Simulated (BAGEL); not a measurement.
# B3LYP/6-31G(d) (density fitting with cc-pvqz-jkfit, spherical functions) run of C2H5AlBN (SMILES B[C]1=C[NH][AlH]1)

What is the energy change on altering one bond length of C2H5AlBN at B3LYP/6-31G* (density fitting with cc-pvqz-jkfit, spherical functions)? 

Program for the calculation: BAGEL 1.2.2.

3 further runs of the same task are left out: 3 set aside as unsound or not needed.

## 1. The system as given

The species is C2H5AlBN (10 atoms), meant as a singlet with charge 0. SMILES: `B[C]1=C[NH][AlH]1`. Geometry: relaxed at PBE0-D4/def2-TZVP.

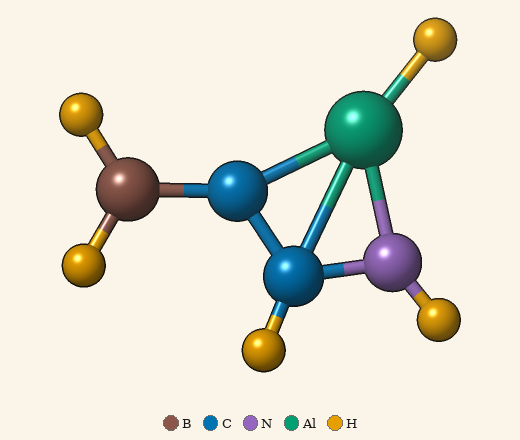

Viewed from a chosen angle; boron brown, carbon blue, nitrogen purple, aluminium teal, hydrogen amber.

## 2. A single-point energy at B3LYP/6-31G(d) (density fitting with cc-pvqz-jkfit, spherical functions)

The input, dft.json:

```json
{ "bagel" : [

{
  "title" : "molecule",
  "basis" : "6-31gs.json",
  "df_basis" : "cc-pvqz-jkfit",
  "angstrom" : true,
  "geometry" : [
    { "atom" : "B", "xyz" : [   -1.253000,    0.576700,   -1.418700 ] },
    { "atom" : "C", "xyz" : [   -0.143800,    0.242800,   -0.478800 ] },
    { "atom" : "C", "xyz" : [   -0.315000,   -0.471300,    0.702300 ] },
    { "atom" : "N", "xyz" : [    0.820900,   -0.673500,    1.422800 ] },
    { "atom" : "Al", "xyz" : [    1.688500,    0.264900,    0.080500 ] },
    { "atom" : "H", "xyz" : [   -2.375700,    0.217000,   -1.161700 ] },
    { "atom" : "H", "xyz" : [   -1.076200,    1.195400,   -2.432600 ] },
    { "atom" : "H", "xyz" : [   -1.273000,   -0.859200,    1.061700 ] },
    { "atom" : "H", "xyz" : [    0.792000,   -1.179400,    2.289700 ] },
    { "atom" : "H", "xyz" : [    3.218400,    0.635500,   -0.062200 ] }
  ]
},
{ "title" : "ks", "xc_func" : "b3lyp", "charge" : 0 },
{ "title" : "print", "file" : "orbitals.molden", "orbitals" : true }

]}
```

The basis set 6-31G* is read from a file made from the Basis Set Exchange's data (not shown).

Launch:

```bash
BAGEL_NUM_THREADS=1 BAGEL dft.json > dft.out
```

The program printed:

```text
* using 1 threads per process

  ===============================================================
  ===============================================================

  *** Geometry ***

  { "atom" : "B", "xyz" : [     -2.367827,      1.089805,     -2.680954 ] },
  { "atom" : "C", "xyz" : [     -0.271743,      0.458826,     -0.904801 ] },
  { "atom" : "C", "xyz" : [     -0.595264,     -0.890628,      1.327155 ] },
  { "atom" : "N", "xyz" : [      1.551276,     -1.272731,      2.688702 ] },
  { "atom" : "Al", "xyz" : [      3.190803,      0.500588,      0.152123 ] },
  { "atom" : "H", "xyz" : [     -4.489422,      0.410071,     -2.195295 ] },
  { "atom" : "H", "xyz" : [     -2.033723,      2.258979,     -4.596948 ] },
  { "atom" : "H", "xyz" : [     -2.405621,     -1.623653,      2.006322 ] },
  { "atom" : "H", "xyz" : [      1.496663,     -2.228743,      4.326906 ] },
  { "atom" : "H", "xyz" : [      6.081895,      1.200921,     -0.117541 ] },

  Number of auxiliary basis functions:      827

  Since a DF basis is specified, we compute 2- and 3-index integrals:
    o Being stored without compression. Storage requirement is 0.047 GB

  Number of basis functions:       84
  Number of electrons      :       42

    * METHOD: MOLECULE                             0.58

  *** Kohn-Sham DFT ***

    * Removing 19498 points whose weight is below 1.00e-10
    * Grid points: 129562

  === Nuclear Repulsion ===
   179.7356329814

       - DIIS with orbital gradients will be used.

  === KS iteration (b3lyp / 6-31gs.json) ===
      0       -364.52381218          0.14213813           0.39
      1       -344.02288313          0.14139966           0.38
      2       -322.06585870          0.19458805           0.38
      3       -385.91557939          0.11359565           0.38
      4       -386.25554772          0.11976670           0.38
      5       -400.85082595          0.02595948           0.38
      6       -400.97313043          0.02098987           0.38
      7       -401.19724241          0.00680135           0.38
      8       -401.21816927          0.00223270           0.38
      9       -401.21853643          0.00204455           0.38
     10       -401.22040483          0.00011197           0.38
     11       -401.22041147          0.00004529           0.39
     12       -401.22041239          0.00001704           0.38
     13       -401.22041252          0.00000611           0.38
     14       -401.22041253          0.00000274           0.38
     15       -401.22041254          0.00000058           0.38
     16       -401.22041254          0.00000017           0.38
     17       -401.22041254          0.00000007           0.38
     18       -401.22041254          0.00000005           0.38
     19       -401.22041254          0.00000001           0.37
    * SCF iteration converged.

    * Permanent dipole moment:
           (   -0.884356,     0.526467,    -1.200224) a.u.

    * METHOD: KS                                   8.19

    * METHOD: PRINT                                0.01

  ===============================================================
```

Run time: 9 s. Hardware: 1 thread of Intel Xeon 6975P-C (Granite Rapids), shared host; peak memory 0.53 GiB.

## 3. The distorted shape

The input, calc.json:

```json
{ "bagel" : [

{
  "title" : "molecule",
  "basis" : "6-31gs.json",
  "df_basis" : "cc-pvqz-jkfit",
  "angstrom" : true,
  "geometry" : [
    { "atom" : "B", "xyz" : [      -1.394436,       0.081756,      -0.607606 ] },
    { "atom" : "C", "xyz" : [      -0.285236,      -0.252144,       0.332294 ] },
    { "atom" : "C", "xyz" : [      -0.456436,      -0.966244,       1.513394 ] },
    { "atom" : "N", "xyz" : [       0.679464,      -1.168444,       2.233894 ] },
    { "atom" : "Al", "xyz" : [       1.547064,      -0.230044,       0.891594 ] },
    { "atom" : "H", "xyz" : [      -2.517136,      -0.277944,      -0.350606 ] },
    { "atom" : "H", "xyz" : [      -1.076200,       1.195400,      -2.432600 ] },
    { "atom" : "H", "xyz" : [      -1.414436,      -1.354144,       1.872794 ] },
    { "atom" : "H", "xyz" : [       0.650564,      -1.674344,       3.100794 ] },
    { "atom" : "H", "xyz" : [       3.076964,       0.140556,       0.748894 ] }
  ]
},

{ "title" : "ks", "xc_func" : "b3lyp", "charge" : 0 },

{ "title" : "print", "file" : "orbitals.molden", "orbitals" : true }

]}
```

The basis set 6-31G* is read from a file made from the Basis Set Exchange's data (not shown).

Launch:

```bash
BAGEL_NUM_THREADS=1 BAGEL calc.json > calc.out
```

The program printed:

```text
* using 1 threads per process

  ===============================================================
  ===============================================================

  *** Geometry ***

  { "atom" : "B", "xyz" : [     -2.635102,      0.154496,     -1.148209 ] },
  { "atom" : "C", "xyz" : [     -0.539018,     -0.476483,      0.627945 ] },
  { "atom" : "C", "xyz" : [     -0.862539,     -1.825937,      2.859900 ] },
  { "atom" : "N", "xyz" : [      1.284001,     -2.208039,      4.221448 ] },
  { "atom" : "Al", "xyz" : [      2.923527,     -0.434720,      1.684868 ] },
  { "atom" : "H", "xyz" : [     -4.756698,     -0.525238,     -0.662549 ] },
  { "atom" : "H", "xyz" : [     -2.033723,      2.258979,     -4.596948 ] },
  { "atom" : "H", "xyz" : [     -2.672897,     -2.558961,      3.539068 ] },
  { "atom" : "H", "xyz" : [      1.229388,     -3.164052,      5.859651 ] },
  { "atom" : "H", "xyz" : [      5.814619,      0.265612,      1.415205 ] },

  Number of auxiliary basis functions:      827

  Since a DF basis is specified, we compute 2- and 3-index integrals:
    o Being stored without compression. Storage requirement is 0.047 GB

  Number of basis functions:       84
  Number of electrons      :       42

    * METHOD: MOLECULE                             0.58

  *** Kohn-Sham DFT ***

    * Removing 18786 points whose weight is below 1.00e-10
    * Grid points: 130274

  === Nuclear Repulsion ===
   177.7373965782

       - DIIS with orbital gradients will be used.

  === KS iteration (b3lyp / 6-31gs.json) ===
      0       -364.88393522          0.14186425           0.40
      1       -346.54158655          0.13510154           0.38
      2       -323.31604915          0.19474300           0.39
      3       -384.98177223          0.11803961           0.39
      4       -386.68438432          0.11690387           0.39
      5       -399.18000115          0.04486625           0.40
      6       -400.68678464          0.02703733           0.39
      7       -400.00605416          0.04297558           0.39
      8       -401.09597125          0.00478358           0.40
      9       -401.10683582          0.00266749           0.40
     10       -401.10972821          0.00111968           0.39
     11       -401.11033420          0.00047781           0.40
     12       -401.11047637          0.00029744           0.40
     13       -401.11049361          0.00021484           0.39
     14       -401.11051747          0.00000876           0.39
     15       -401.11051751          0.00000614           0.38
     16       -401.11051753          0.00000308           0.39
     17       -401.11051753          0.00000122           0.39
     18       -401.11051753          0.00000068           0.40
     19       -401.11051753          0.00000008           0.39
     20       -401.11051753          0.00000005           0.39
     21       -401.11051753          0.00000001           0.39
     22       -401.11051753          0.00000001           0.39
    * SCF iteration converged.

    * Permanent dipole moment:
           (   -0.989063,     0.989933,    -2.037069) a.u.

    * METHOD: KS                                   9.63

    * METHOD: PRINT                                0.01

  ===============================================================
```

Run time: 11 s. Hardware: 1 thread of Intel Xeon 6975P-C (Granite Rapids), shared host; peak memory 0.53 GiB.

## 4. Outcome

Level: B3LYP/6-31G* (density fitting with cc-pvqz-jkfit, spherical functions).

| quantity | value |
| --- | --- |
| first shape: total energy | -401.22041 Eh |
| first shape: dipole moment | 4.02 D |
| first shape: HOMO energy | -5.81 eV |
| first shape: LUMO energy | -1.62 eV |
| first shape: HOMO–LUMO gap | 4.19 eV |
| distorted shape: total energy | -401.11052 Eh |
| distorted shape: dipole moment | 6.28 D |
| distorted shape: HOMO energy | -5.61 eV |
| distorted shape: LUMO energy | -1.93 eV |
| distorted shape: HOMO–LUMO gap | 3.68 eV |
| energy change with the B1–H7 bond stretched from 1.201 to 2.161 Å | 2.990 eV |

What this shows: With the B1–H7 bond stretched from 1.201 to 2.161 Å the energy rises by 2.99 eV (69 kcal/mol). The first shape isn't relaxed at this level, so the change isn't measured from a minimum.
